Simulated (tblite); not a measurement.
Geometry relaxation of C₆H₇N₂PS

- system: C₆H₇N₂PS, SMILES N#CCP(N)c1ccsc1
- method: GFN2-xTB geometry optimisation, gas phase (tblite 0.8.0)

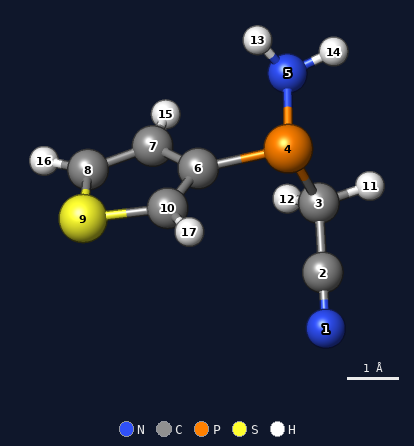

**Figure 1.** The input geometry (ball-and-stick view, seen at a tilt; atoms are numbered from 1 in the order of the input). Bond lengths as drawn: C–C 1.37 to 1.46 Å, C–H 1.08 to 1.11 Å, C–N 1.17 Å, C–P 1.83 to 1.87 Å, C–S 1.72 Å, H–N 1.02 Å and N–P 1.70 Å.

## Input
```
{"job": {"kind": "relax", "xc": "GFN2-xTB", "basis": "xTB"}, "charge": 0, "multiplicity": 1}
N     -1.597400    -3.241700     0.657600
C     -1.659300    -2.077400     0.741900
C     -1.731900    -0.626200     0.891200
P     -1.230600     0.175200    -0.720500
N     -1.380500     1.807900    -0.262700
C      0.590900     0.000200    -0.583700
C      1.438200     0.752200     0.281800
C      2.766000     0.386800     0.158000
S      2.977700    -0.861800    -1.005600
C      1.288200    -0.912500    -1.334600
H     -2.778900    -0.340300     1.106400
H     -1.124900    -0.278700     1.722700
H     -0.854100     2.398900    -0.906900
H     -2.340400     2.130400    -0.359400
H      1.103900     1.526300     0.976000
H      3.611500     0.782000     0.695400
H      0.914600    -1.609500    -2.067300
```

The first line tells a small driver script what to run in tblite; the rest is the geometry in Å.

Run on 1 CPU thread, shared host.

Command:
```bash
OMP_NUM_THREADS=1 python <driver script> task.json out
```

## What the program printed
```
step      E/eV     max force
  0    -760.92731    3.129
  1    -760.82834    8.542
  2    -761.02569    0.823
  3    -761.03810    0.509
  4    -761.04746    0.257
  5    -761.05699    0.259
  6    -761.06098    0.159
  7    -761.06458    0.153
  8    -761.06738    0.173
  9    -761.07095    0.177
 10    -761.07393    0.137
 11    -761.07618    0.105
 12    -761.07778    0.103
 13    -761.07904    0.107
 14    -761.08007    0.090
 15    -761.08094    0.085
 16    -761.08168    0.072
 17    -761.08237    0.081
 18    -761.08311    0.062
 19    -761.08404    0.088
 20    -761.08524    0.095
 21    -761.08646    0.102
 22    -761.08730    0.083
 23    -761.08781    0.063
 24    -761.08824    0.064
 25    -761.08869    0.053
 26    -761.08907    0.054
 27    -761.08933    0.036
 28    -761.08956    0.052
 29    -761.08983    0.059
 30    -761.09010    0.055
 31    -761.09034    0.034
 32    -761.09056    0.034
 33    -761.09082    0.058
 34    -761.09115    0.075
 35    -761.09147    0.061
 36    -761.09171    0.033
 37    -761.09192    0.035
 38    -761.09220    0.063
 39    -761.09258    0.073
 40    -761.09294    0.054
 41    -761.09317    0.030
 42    -761.09333    0.039
 43    -761.09352    0.062
 44    -761.09384    0.079
 45    -761.09426    0.077
 46    -761.09477    0.065
 47    -761.09535    0.063
 48    -761.09612    0.086
 49    -761.09711    0.110
 50    -761.09814    0.110
 51    -761.09901    0.076
 52    -761.09983    0.073
 53    -761.10053    0.241
 54    -761.10133    0.158
 55    -761.10226    0.099
 56    -761.10298    0.088
 57    -761.10310    0.028
 58    -761.10329    0.034
 59    -761.10350    0.057
 60    -761.10367    0.039
 61    -761.10376    0.021
 62    -761.10380    0.018
 63    -761.10383    0.017
 64    -761.10387    0.029
 65    -761.10393    0.026
 66    -761.10400    0.026
 67    -761.10407    0.024
 68    -761.10416    0.028
 69    -761.10426    0.042
 70    -761.10435    0.022
 71    -761.10441    0.021
 72    -761.10445    0.021
 73    -761.10450    0.024
 74    -761.10457    0.029
 75    -761.10463    0.017
 76    -761.10466    0.016
 77    -761.10468    0.016
 78    -761.10471    0.019
 79    -761.10476    0.026
 80    -761.10483    0.024
 81    -761.10489    0.017
 82    -761.10492    0.018
 83    -761.10494    0.014
 84    -761.10496    0.013
 85    -761.10497    0.009
```

## Trajectory as extended XYZ (Å, eV, eV/Å), 6 of the 86 frames kept, from step=0 to step=85
```
17
Properties=species:S:1:pos:R:3:forces:R:3 step=0 energy=-760.92731
N    -1.5974   -3.2417    0.6576   -0.1490   3.1220   0.1370
C    -1.6593   -2.0774    0.7419    0.1670  -2.0060   0.1100
C    -1.7319   -0.6262    0.8912   -0.4660  -0.7620   0.1170
P    -1.2306    0.1752   -0.7205    0.1760  -0.6310  -0.9620
N    -1.3805    1.8079   -0.2627    0.1060   0.6370   0.1860
C     0.5909    0.0002   -0.5837    0.1360  -0.0240   0.1600
C     1.4382    0.7522    0.2818    0.9870  -0.1480   0.0640
C     2.7660    0.3868    0.1580   -1.2140   0.3200   0.1070
S     2.9777   -0.8618   -1.0056   -0.1610   0.0190   0.0360
C     1.2882   -0.9125   -1.3346   -0.0590   0.2910   0.1920
H    -2.7789   -0.3403    1.1064    0.2390  -0.1530  -0.1750
H    -1.1249   -0.2787    1.7227    0.2770  -0.0320   0.1100
H    -0.8541    2.3989   -0.9069    0.1310  -0.1560   0.1350
H    -2.3404    2.1304   -0.3594   -0.1120  -0.1540   0.1460
H     1.1039    1.5263    0.9760    0.0680  -0.4100  -0.4120
H     3.6115    0.7820    0.6954   -0.1430  -0.0870  -0.1340
H     0.9146   -1.6095   -2.0673    0.0180   0.1730   0.1830
17
Properties=species:S:1:pos:R:3:forces:R:3 step=17 energy=-761.08237
N    -1.5655   -3.1776    0.6554    0.0120   0.0650   0.0470
C    -1.6433   -2.0420    0.7754    0.0230  -0.0180  -0.0440
C    -1.7302   -0.6175    0.8618   -0.0230  -0.0190   0.0680
P    -1.2219    0.1422   -0.7877    0.0030  -0.0110  -0.0160
N    -1.3522    1.7672   -0.2357   -0.0040   0.0140  -0.0010
C     0.5786   -0.0150   -0.5794    0.0150   0.0090  -0.0260
C     1.4187    0.7416    0.2832    0.0120  -0.0170  -0.0060
C     2.7216    0.3899    0.1658   -0.0280  -0.0080  -0.0040
S     2.9622   -0.8667   -0.9879    0.0030   0.0070   0.0180
C     1.2830   -0.9100   -1.3253    0.0100  -0.0200  -0.0160
H    -2.7626   -0.3201    1.0662   -0.0340  -0.0270  -0.0250
H    -1.0816   -0.2267    1.6505    0.0320  -0.0150  -0.0140
H    -0.8132    2.3741   -0.8465    0.0060   0.0420   0.0080
H    -2.3209    2.0705   -0.2890   -0.0150   0.0450   0.0310
H     1.0592    1.5062    0.9480   -0.0180   0.0000  -0.0040
H     3.5698    0.7893    0.6864   -0.0190  -0.0020   0.0070
H     0.8912   -1.5936   -2.0511    0.0270  -0.0450  -0.0220
17
Properties=species:S:1:pos:R:3:forces:R:3 step=34 energy=-761.09115
N    -1.4924   -3.1697    0.7042    0.0140   0.0740   0.0030
C    -1.6002   -2.0324    0.7771    0.0150  -0.0370  -0.0160
C    -1.7271   -0.6099    0.8407   -0.0080  -0.0260   0.0420
P    -1.2332    0.1676   -0.8066   -0.0380  -0.0070  -0.0530
N    -1.3245    1.7845   -0.2160   -0.0100  -0.0050   0.0130
C     0.5656   -0.0268   -0.6205   -0.0040   0.0020   0.0110
C     1.3859    0.7311    0.2575    0.0320  -0.0060   0.0050
C     2.6895    0.3769    0.1757   -0.0020  -0.0100   0.0000
S     2.9540   -0.8878   -0.9627    0.0050  -0.0020   0.0050
C     1.2826   -0.9317   -1.3422   -0.0070  -0.0050  -0.0020
H    -2.7700   -0.3444    1.0410    0.0130  -0.0070  -0.0080
H    -1.0833   -0.2009    1.6251   -0.0180   0.0070  -0.0120
H    -0.8057    2.4125   -0.8232    0.0010  -0.0150  -0.0130
H    -2.2914    2.0980   -0.2146   -0.0150   0.0240   0.0120
H     1.0030    1.4970    0.9065    0.0160   0.0230   0.0190
H     3.5234    0.7775    0.7164    0.0140   0.0040   0.0140
H     0.9169   -1.6293   -2.0683   -0.0090  -0.0160  -0.0190
17
Properties=species:S:1:pos:R:3:forces:R:3 step=51 energy=-761.09901
N    -1.2026   -3.1051    0.7064   -0.0050   0.0170   0.0130
C    -1.4584   -1.9917    0.7715    0.0330   0.0190  -0.0400
C    -1.7525   -0.5935    0.8132    0.0300   0.0090  -0.0090
P    -1.2571    0.2105   -0.8283   -0.0030  -0.0320   0.0620
N    -1.3156    1.8193   -0.2144   -0.0330   0.0090  -0.0060
C     0.5400   -0.0111   -0.6308   -0.0020  -0.0400   0.0180
C     1.3765    0.7183    0.2599    0.0010   0.0030  -0.0400
C     2.6662    0.3113    0.2006   -0.0020  -0.0310   0.0010
S     2.8955   -0.9715   -0.9243    0.0300  -0.0120  -0.0220
C     1.2314   -0.9493   -1.3360    0.0270  -0.0030   0.0130
H    -2.8237   -0.4484    0.9879    0.0480   0.0260  -0.0530
H    -1.1726   -0.1033    1.6005   -0.0300  -0.0040   0.0290
H    -0.8477    2.4480   -0.8617    0.0040   0.0060   0.0150
H    -2.2792    2.1325   -0.1358   -0.0320   0.0190   0.0010
H     1.0234    1.5106    0.8960   -0.0110  -0.0310  -0.0160
H     3.5102    0.6752    0.7532   -0.0270   0.0110   0.0020
H     0.8592   -1.6398   -2.0679   -0.0270   0.0340   0.0310
17
Properties=species:S:1:pos:R:3:forces:R:3 step=68 energy=-761.10416
N    -1.0018   -3.0349    0.7114    0.0120  -0.0220   0.0130
C    -1.3492   -1.9465    0.7689   -0.0210   0.0080  -0.0110
C    -1.7573   -0.5778    0.7972    0.0040   0.0090  -0.0020
P    -1.2630    0.2397   -0.8332   -0.0110  -0.0110   0.0070
N    -1.3314    1.8438   -0.2077    0.0080   0.0020   0.0110
C     0.5296   -0.0075   -0.6354   -0.0010  -0.0030   0.0000
C     1.3784    0.7033    0.2552   -0.0070  -0.0120   0.0150
C     2.6564    0.2595    0.2102   -0.0040   0.0020  -0.0020
S     2.8612   -1.0314   -0.9107    0.0100   0.0070   0.0010
C     1.2009   -0.9665   -1.3316    0.0080   0.0000   0.0000
H    -2.8423   -0.5113    0.9165    0.0020  -0.0120  -0.0030
H    -1.2569   -0.0446    1.6106   -0.0010   0.0080  -0.0050
H    -0.8756    2.4848   -0.8512    0.0030   0.0050   0.0040
H    -2.2984    2.1448   -0.1161   -0.0030   0.0080  -0.0100
H     1.0344    1.4981    0.8921    0.0080   0.0110  -0.0070
H     3.5007    0.6078    0.7720   -0.0010  -0.0070  -0.0090
H     0.8073   -1.6493   -2.0583   -0.0040   0.0060   0.0000
17
Properties=species:S:1:pos:R:3:forces:R:3 step=85 energy=-761.10497
N    -0.9775   -3.0331    0.7453    0.0010   0.0090  -0.0020
C    -1.3394   -1.9481    0.7784    0.0010  -0.0050   0.0000
C    -1.7655   -0.5845    0.7896   -0.0040  -0.0010   0.0040
P    -1.2650    0.2431   -0.8334   -0.0010   0.0010   0.0010
N    -1.3360    1.8441   -0.1983    0.0020  -0.0010  -0.0010
C     0.5273   -0.0046   -0.6331   -0.0020  -0.0010  -0.0030
C     1.3801    0.7030    0.2566   -0.0030  -0.0050   0.0000
C     2.6570    0.2565    0.2053    0.0010   0.0010   0.0020
S     2.8565   -1.0324   -0.9181   -0.0010   0.0030  -0.0060
C     1.1953   -0.9627   -1.3341    0.0010   0.0020  -0.0010
H    -2.8529   -0.5357    0.8949   -0.0020   0.0020   0.0000
H    -1.2841   -0.0387    1.6061   -0.0030   0.0000   0.0030
H    -0.8462    2.4838   -0.8179    0.0010  -0.0030   0.0010
H    -2.3017    2.1587   -0.1441    0.0050   0.0000  -0.0010
H     1.0431    1.5010    0.8933   -0.0010  -0.0030  -0.0020
H     3.5049    0.6011    0.7633    0.0030   0.0030   0.0030
H     0.7970   -1.6396   -2.0638    0.0020   0.0000   0.0050
```

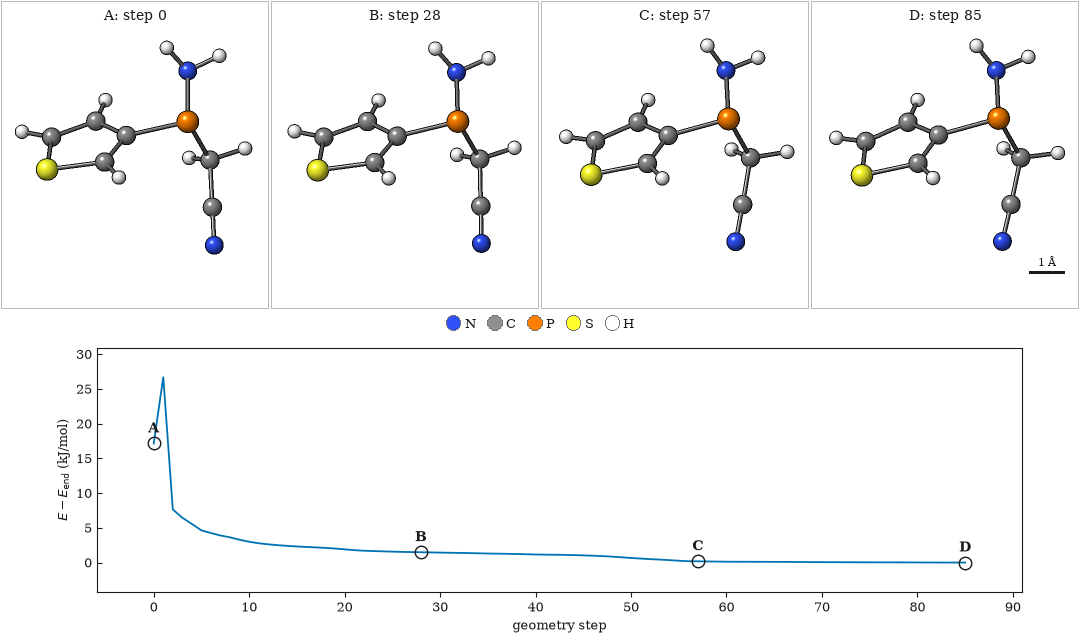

**Figure 2.** Frames of the relaxation (ball-and-stick view, seen at a tilt) above the curves, on which the letters mark them (steps are counted from 0).

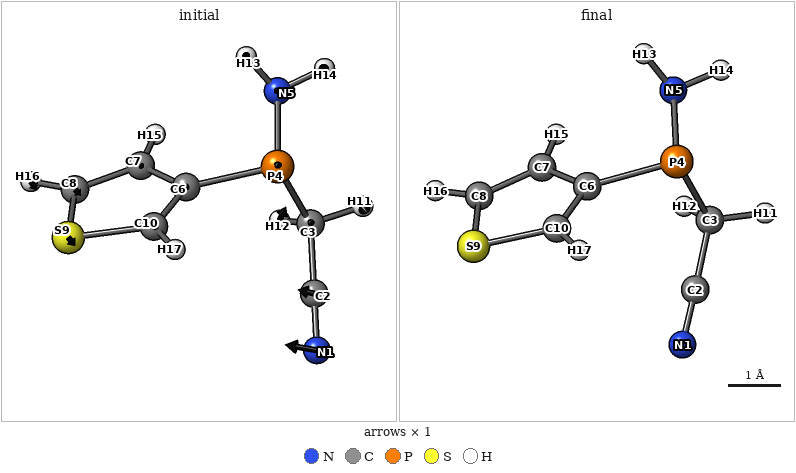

**Figure 3.** Before (left) and after (right) the relaxation, at one scale (ball-and-stick view, seen at a tilt). The black arrows give the displacements, at true length. The atom that moves furthest after the best rigid fit is N1 (0.66 Å). Largest moves by element: N 0.66 Å, C 0.35 Å, H 0.31 Å, S 0.23 Å, P 0.14 Å. Among the contacts that change: C2–C3 1.461 → 1.429 Å, C7–C8 1.383 → 1.354 Å, N1–C2 1.169 → 1.144 Å, P4–N5 1.702 → 1.724 Å. Among the angles that change: C3–P4–N5 99.0° → 94.6°, P4–C3–H12 111.9° → 107.8°, C3–P4–C6 99.3° → 96.1°. Over 85 geometry steps the energy falls by 17.1 kJ/mol. The largest force component goes from 3.1 to 0.009 eV/Å. (Atoms are counted from 1 in the order of the input.)

## Key numbers

| quantity | value |
| --- | --- |
| outcome | converged |
| total energy | −761.1050 eV |
| wall time | 0.59 s |
| peak memory | 0.18 GiB |

Hardware used: one thread of Arm Neoverse V2. The machine was shared with other jobs.
